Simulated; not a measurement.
Geometry relaxation, with input and output: C$_{2}$H$_{5}$AlBN (charge +1)

System: C$_{2}$H$_{5}$AlBN, charge +1, multiplicity 2.
Method: HF/3-21G, UHF.

The geometry was optimised with HF/3-21G. Figures and captions count atoms from 1; the log counts them from 0 in places.

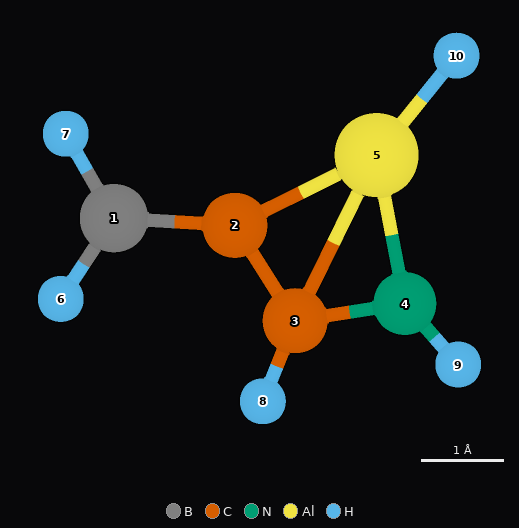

*The input geometry (ball-and-stick view, seen on its broad side; atoms are numbered from 1 in the order of the input). Sticks mark near contacts.*

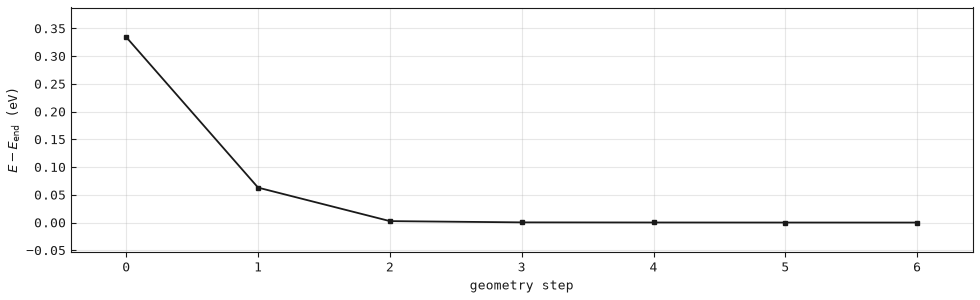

*Progress of the relaxation, step by step (the first geometry is step 0 here and step 1 in the log).*

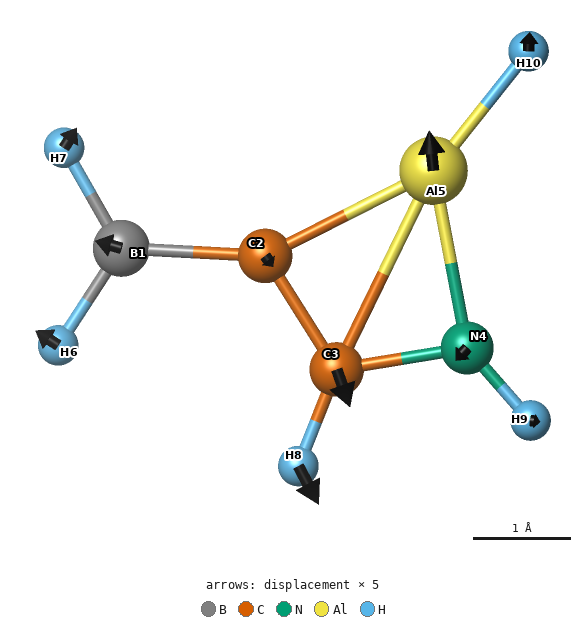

*The starting structure with the displacements as black arrows, magnified 5 times (ball-and-stick view, seen on its broad side). The two geometries are laid on each other by the best rigid fit.*

Over 6 geometry steps the energy falls by 0.334 eV. Largest force component: 2.3 eV/Å at the start, 0.0037 eV/Å at the end. The largest move after the best rigid fit is that of H8, 0.091 Å. By element the largest moves are H 0.091 Å, Al 0.084 Å, C 0.083 Å, B 0.057 Å, N 0.036 Å. Distances before and after: C3–Al5 2.294 → 2.426 Å, N4–Al5 1.865 → 1.971 Å, B1–C2 1.498 → 1.572 Å, C2–C3 1.387 → 1.440 Å. Among the angles that change: C2–Al5–H10 155.5° → 159.9°, B1–C2–Al5 150.3° → 146.0°, C2–Al5–N4 73.9° → 69.8°. (Atoms are counted from 1 in the order of the input.)

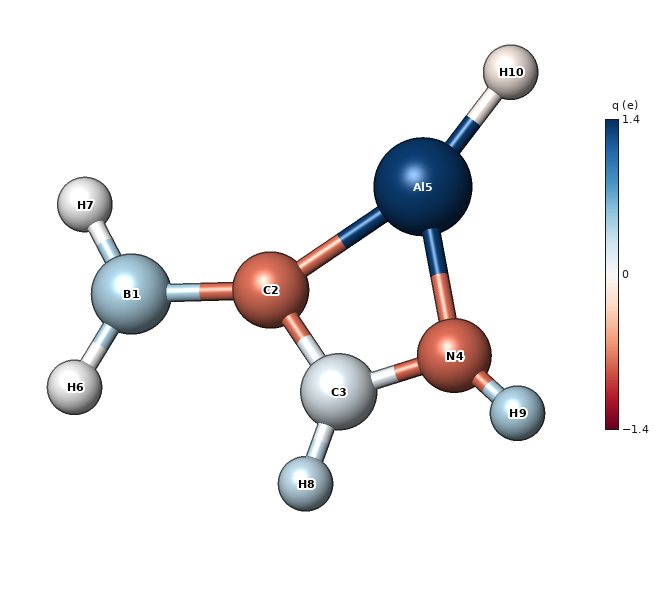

*Mulliken charges, as the colour of each atom (ball-and-stick view, seen at a tilt; atoms are numbered from 1 in the order of the input; Mulliken charges depend strongly on the basis).*

By element: B +0.44, C −0.77 to +0.16, N −0.80, Al +1.33 and H −0.11 to +0.42 e.

The input that produced these results follows, with the program's output.

Input:
```yaml
crystal:
  periodic: [false, false, false]
  atoms:
    - {symbol: B, position_ang: [-1.262039, 0.578185, -1.424215]}
    - {symbol: C, position_ang: [-0.175820, 0.223719, -0.456010]}
    - {symbol: C, position_ang: [-0.354818, -0.489238, 0.720388]}
    - {symbol: "N", position_ang: [0.816573, -0.672063, 1.419037]}
    - {symbol: Al, position_ang: [1.713462, 0.268964, 0.081728]}
    - {symbol: H, position_ang: [-2.397478, 0.243026, -1.214057]}
    - {symbol: H, position_ang: [-1.055243, 1.195999, -2.426744]}
    - {symbol: H, position_ang: [-1.291463, -0.876974, 1.086417]}
    - {symbol: H, position_ang: [0.842111, -1.166290, 2.283285]}
    - {symbol: H, position_ang: [3.247814, 0.643573, -0.066828]}
basis:
  gaussian:
    orbitals: 3-21G.json
total_charge: 1
magnetization:
  spin_polarized: true
  initial_magnetization: 1
hamiltonian:
  xc: hf
relax: {}
```

Launch command:
```bash
dft run molecule.yaml --threads 1 --pin off --max-ram 3480MiB --events-out events.jsonl --progress --plain --runs-dir runs
```

What the program printed:
```
The last accepted step is kept in runs//last_step.txt (removed where the run ends without a failure and the disk answers)
Functional definition: HF
  name "HF"
  exchange = exact_x
  correlation = 0
823 factors; integrals over basis functions are off by at most 5.4e-4 eV
mean field evaluation 1: about -10800.8784 eV, gradient 3.1e1 eV
mean field evaluation 2: about -10801.1137 eV, gradient 3.1e1 eV
mean field evaluation 4: about -10806.5291 eV, gradient 3.1e0 eV
mean field evaluation 8: about -10806.8250 eV, gradient 3.7e-1 eV
mean field evaluation 16: about -10806.8415 eV, gradient 3.9e-2 eV
mean field evaluation 32: about -10808.4524 eV, gradient 8.6e0 eV
mean field evaluation 64: about -10806.8408 eV, gradient 9.2e-2 eV
mean field evaluation 96: about -10806.1374 eV, gradient 6.7e0 eV
mean field -10809.03598392 eV, -397.2247457812 hartree, gradient 2.6e-5 eV, S^2 0.912383; 3 other end points of the search recorded, 0 dependent functions left out
the calculation of the forces begins
reference -10809.03598392 eV, -397.2247457812 hartree; 21, 20 occupied and 38, 39 virtual orbitals, 823 factors
relax step   1: F+E_penalty+E_count = -10809.03598392 eV  Δ(F+E_penalty+E_count) = +0.000e0 eV  max|allowed force component| = 2.324e0 eV/Å  Δτ_max = 0.0000 Å  (200 SCF iters, accepted)
these checks for a lower state are left out or cut short: starts, cluster_reference, orbital_swaps, neighbouring_geometries, increment
823 factors; integrals over basis functions are off by at most 5.4e-4 eV
mean field -10809.30726995 eV, -397.2347153591 hartree, gradient 3.8e-5 eV, S^2 0.913221; 0 other end points of the search recorded, 0 dependent functions left out
the calculation of the forces begins
reference -10809.30726995 eV, -397.2347153591 hartree; 21, 20 occupied and 38, 39 virtual orbitals, 823 factors
relax step   2: F+E_penalty+E_count = -10809.30726995 eV  Δ(F+E_penalty+E_count) = -2.713e-1 eV  max|allowed force component| = 1.093e0 eV/Å  Δτ_max = 0.0562 Å  (46 SCF iters, accepted)
these checks for a lower state are left out or cut short: starts, cluster_reference, orbital_swaps, neighbouring_geometries, increment
823 factors; integrals over basis functions are off by at most 5.4e-4 eV
mean field -10809.36766534 eV, -397.2369348486 hartree, gradient 3.5e-5 eV, S^2 0.915724; 0 other end points of the search recorded, 0 dependent functions left out
the calculation of the forces begins
reference -10809.36766534 eV, -397.2369348486 hartree; 21, 20 occupied and 38, 39 virtual orbitals, 823 factors
relax step   3: F+E_penalty+E_count = -10809.36766534 eV  Δ(F+E_penalty+E_count) = -6.040e-2 eV  max|allowed force component| = 2.870e-1 eV/Å  Δτ_max = 0.0386 Å  (48 SCF iters, accepted)
these checks for a lower state are left out or cut short: starts, cluster_reference, orbital_swaps, neighbouring_geometries, increment
823 factors; integrals over basis functions are off by at most 5.4e-4 eV
mean field -10809.36993700 eV, -397.2370183307 hartree, gradient 4.1e-5 eV, S^2 0.912481; 0 other end points of the search recorded, 0 dependent functions left out
the calculation of the forces begins
reference -10809.36993700 eV, -397.2370183307 hartree; 21, 20 occupied and 38, 39 virtual orbitals, 823 factors
relax step   4: F+E_penalty+E_count = -10809.36993700 eV  Δ(F+E_penalty+E_count) = -2.272e-3 eV  max|allowed force component| = 5.491e-2 eV/Å  Δτ_max = 0.0087 Å  (50 SCF iters, accepted)
these checks for a lower state are left out or cut short: starts, cluster_reference, orbital_swaps, neighbouring_geometries, increment
823 factors; integrals over basis functions are off by at most 5.4e-4 eV
mean field -10809.37014028 eV, -397.2370258009 hartree, gradient 4.0e-5 eV, S^2 0.913005; 0 other end points of the search recorded, 0 dependent functions left out
the calculation of the forces begins
reference -10809.37014028 eV, -397.2370258009 hartree; 21, 20 occupied and 38, 39 virtual orbitals, 823 factors
relax step   5: F+E_penalty+E_count = -10809.37014028 eV  Δ(F+E_penalty+E_count) = -2.033e-4 eV  max|allowed force component| = 3.648e-2 eV/Å  Δτ_max = 0.0046 Å  (48 SCF iters, accepted)
these checks for a lower state are left out or cut short: starts, cluster_reference, orbital_swaps, neighbouring_geometries, increment
823 factors; integrals over basis functions are off by at most 5.4e-4 eV
mean field evaluation 128: about -10809.3702 eV, gradient 1.5e-3 eV
mean field -10809.37023305 eV, -397.2370292101 hartree, gradient 4.0e-5 eV, S^2 0.913006; 0 other end points of the search recorded, 0 dependent functions left out
the calculation of the forces begins
reference -10809.37023305 eV, -397.2370292101 hartree; 21, 20 occupied and 38, 39 virtual orbitals, 823 factors
relax step   6: F+E_penalty+E_count = -10809.37023305 eV  Δ(F+E_penalty+E_count) = -9.277e-5 eV  max|allowed force component| = 2.196e-2 eV/Å  Δτ_max = 0.0042 Å  (45 SCF iters, accepted)
these checks for a lower state are left out or cut short: starts, cluster_reference, orbital_swaps, neighbouring_geometries, increment
823 factors; integrals over basis functions are off by at most 5.4e-4 eV
mean field -10809.37026955 eV, -397.2370305518 hartree, gradient 4.0e-5 eV, S^2 0.912763; 0 other end points of the search recorded, 0 dependent functions left out
the calculation of the forces begins
reference -10809.37026955 eV, -397.2370305518 hartree; 21, 20 occupied and 38, 39 virtual orbitals, 823 factors
relax step   7: F+E_penalty+E_count = -10809.37026955 eV  Δ(F+E_penalty+E_count) = -3.651e-5 eV  max|allowed force component| = 3.650e-3 eV/Å  Δτ_max = 0.0013 Å  (45 SCF iters, accepted)
823 factors; integrals over basis functions are off by at most 5.4e-4 eV
mean field evaluation 160: about -10800.6024 eV, gradient 3.1e1 eV
mean field -10809.37026955 eV, -397.2370305518 hartree, gradient 4.0e-5 eV, S^2 0.912763; 1 other end points of the search recorded, 0 dependent functions left out
the calculation of the forces begins
reference -10809.37026955 eV, -397.2370305518 hartree; 21, 20 occupied and 38, 39 virtual orbitals, 823 factors
Total energy: -10809.37026955 eV, -397.2370305518 hartree
Atom 0 at    -1.293947     0.597358    -1.467675 Å, force     0.000003     0.000814    -0.001579 eV/Å
Atom 1 at    -0.177556     0.209064    -0.431706 Å, force    -0.002591     0.000933    -0.003650 eV/Å
Atom 2 at    -0.383616    -0.532569     0.785591 Å, force     0.001945     0.000268     0.001023 eV/Å
Atom 3 at     0.780846    -0.679285     1.420430 Å, force     0.000011    -0.002501     0.001357 eV/Å
Atom 4 at     1.759692     0.310264     0.024688 Å, force    -0.000354     0.000488     0.002369 eV/Å
Atom 5 at    -2.414094     0.268216    -1.262547 Å, force     0.000034    -0.000237     0.000249 eV/Å
Atom 6 at    -1.008535     1.210278    -2.435874 Å, force    -0.000586    -0.000186    -0.000022 eV/Å
Atom 7 at    -1.309980    -0.924381     1.161423 Å, force     0.000590     0.000964    -0.000397 eV/Å
Atom 8 at     0.855394    -1.171830     2.298230 Å, force     0.001089    -0.000166     0.000986 eV/Å
Atom 9 at     3.274896     0.661785    -0.089558 Å, force    -0.000140    -0.000377    -0.000334 eV/Å
Dipole moment:     0.381036    -0.219017     0.503030 e Å
```

Trajectory as extended XYZ (Å, eV, eV/Å), 7 frames, from step=1 to step=7:
```
10
Properties=species:S:1:pos:R:3:forces:R:3 step=1 energy=-10809.03598
B    -1.2620    0.5782   -1.4242   -2.0758   0.7252  -1.9326
C    -0.1758    0.2237   -0.4560    2.0753  -0.0058   0.6867
C    -0.3548   -0.4892    0.7204   -0.8505  -1.4503   2.2344
N     0.8166   -0.6721    1.4190   -1.7877   0.1043  -0.7636
Al    1.7135    0.2690    0.0817    2.3239   1.1918  -1.3064
H    -2.3975    0.2430   -1.2141    0.3798   0.0415   0.0519
H    -1.0552    1.1960   -2.4267    0.0954  -0.1862   0.3535
H    -1.2915   -0.8770    1.0864    0.1491  -0.0163   0.0769
H     0.8421   -1.1663    2.2833    0.0724  -0.2987   0.5410
H     3.2478    0.6436   -0.0668   -0.3820  -0.1054   0.0580
10
Properties=species:S:1:pos:R:3:forces:R:3 step=2 energy=-10809.30727
B    -1.2767    0.5893   -1.4481   -0.6871   0.2295  -0.6225
C    -0.1703    0.2131   -0.4358    0.5072   0.2079  -0.1944
C    -0.3814   -0.5126    0.7521    0.1833  -0.5965   1.0930
N     0.7983   -0.6698    1.4091   -1.0913  -0.2403   0.0604
Al    1.7493    0.2900    0.0569    0.7249   0.4884  -0.6095
H    -2.3993    0.2536   -1.2331    0.1219   0.0167   0.0113
H    -1.0333    1.2031   -2.4319    0.0655  -0.0520   0.1118
H    -1.3077   -0.9061    1.1317    0.0727   0.0197  -0.0105
H     0.8434   -1.1660    2.2833    0.1147  -0.0587   0.1391
H     3.2608    0.6544   -0.0812   -0.0120  -0.0145   0.0213
10
Properties=species:S:1:pos:R:3:forces:R:3 step=3 energy=-10809.36766
B    -1.2926    0.5986   -1.4699   -0.0106  -0.0148   0.0280
C    -0.1754    0.2105   -0.4330    0.0093   0.0229  -0.0387
C    -0.3867   -0.5296    0.7799    0.2831  -0.0610   0.1972
N     0.7837   -0.6786    1.4197   -0.2870  -0.0594   0.0096
Al    1.7628    0.3058    0.0340   -0.0053   0.0605  -0.1064
H    -2.4107    0.2661   -1.2582   -0.0042   0.0046  -0.0113
H    -1.0150    1.2113   -2.4399    0.0182   0.0028  -0.0010
H    -1.3069   -0.9253    1.1651   -0.0476   0.0178  -0.0460
H     0.8488   -1.1737    2.2983    0.0349   0.0328  -0.0454
H     3.2751    0.6638   -0.0930    0.0092  -0.0062   0.0138
10
Properties=species:S:1:pos:R:3:forces:R:3 step=4 energy=-10809.36994
B    -1.2940    0.5982   -1.4678    0.0283  -0.0165   0.0136
C    -0.1762    0.2096   -0.4317   -0.0487   0.0239  -0.0484
C    -0.3843   -0.5316    0.7840    0.0420  -0.0224   0.0549
N     0.7799   -0.6793    1.4195    0.0065  -0.0241   0.0422
Al    1.7613    0.3099    0.0264   -0.0140   0.0025  -0.0097
H    -2.4134    0.2672   -1.2617   -0.0019   0.0050  -0.0012
H    -1.0086    1.2100   -2.4364   -0.0037   0.0071  -0.0053
H    -1.3074   -0.9254    1.1653   -0.0293   0.0143  -0.0357
H     0.8501   -1.1730    2.2975    0.0195   0.0127  -0.0154
H     3.2756    0.6634   -0.0920    0.0013  -0.0026   0.0048
10
Properties=species:S:1:pos:R:3:forces:R:3 step=5 energy=-10809.37014
B    -1.2937    0.5953   -1.4700   -0.0013   0.0365   0.0325
C    -0.1777    0.2094   -0.4320    0.0005  -0.0248   0.0066
C    -0.3833   -0.5323    0.7862   -0.0035  -0.0040  -0.0014
N     0.7809   -0.6797    1.4212    0.0027   0.0174  -0.0236
Al    1.7595    0.3107    0.0246   -0.0019  -0.0037   0.0094
H    -2.4144    0.2695   -1.2629    0.0015  -0.0135  -0.0083
H    -1.0087    1.2118   -2.4360    0.0027  -0.0141  -0.0074
H    -1.3087   -0.9251    1.1634   -0.0063   0.0071  -0.0101
H     0.8545   -1.1726    2.2988    0.0049  -0.0010   0.0023
H     3.2746    0.6620   -0.0902    0.0007   0.0001   0.0001
10
Properties=species:S:1:pos:R:3:forces:R:3 step=6 energy=-10809.37023
B    -1.2942    0.5986   -1.4675    0.0011  -0.0202  -0.0117
C    -0.1777    0.2082   -0.4324    0.0052   0.0031   0.0217
C    -0.3832   -0.5332    0.7859   -0.0072   0.0051  -0.0066
N     0.7812   -0.6799    1.4208   -0.0034   0.0112  -0.0220
Al    1.7593    0.3104    0.0242    0.0028  -0.0062   0.0053
H    -2.4142    0.2683   -1.2633   -0.0013   0.0059   0.0039
H    -1.0084    1.2102   -2.4364   -0.0009   0.0050   0.0057
H    -1.3100   -0.9238    1.1621    0.0037  -0.0015  -0.0008
H     0.8559   -1.1719    2.2987   -0.0001  -0.0031   0.0053
H     3.2745    0.6620   -0.0892    0.0000   0.0008  -0.0009
10
Properties=species:S:1:pos:R:3:forces:R:3 step=7 energy=-10809.37027
B    -1.2939    0.5974   -1.4677    0.0000   0.0008  -0.0016
C    -0.1776    0.2091   -0.4317   -0.0026   0.0009  -0.0037
C    -0.3836   -0.5326    0.7856    0.0019   0.0003   0.0010
N     0.7808   -0.6793    1.4204    0.0000  -0.0025   0.0014
Al    1.7597    0.3103    0.0247   -0.0004   0.0005   0.0024
H    -2.4141    0.2682   -1.2625    0.0000  -0.0002   0.0002
H    -1.0085    1.2103   -2.4359   -0.0006  -0.0002   0.0000
H    -1.3100   -0.9244    1.1614    0.0006   0.0010  -0.0004
H     0.8554   -1.1718    2.2982    0.0011  -0.0002   0.0010
H     3.2749    0.6618   -0.0896   -0.0001  -0.0004  -0.0003
```

Results in brief:

```csv
quantity,value
outcome,converged
total energy,−397.237031 hartree
basis functions,59
largest force,0.005 eV/Å
⟨S²⟩,0.913
SCF solution under orbital rotations,stable
hardware,"1 thread of Arm Neoverse V2, 24 GiB of memory available, shared host"
wall time,11 s
peak memory,0.14 GiB
```

Notes:

⟨S²⟩ is 0.91 against 0.75 for a pure state: the solution is spin-contaminated.
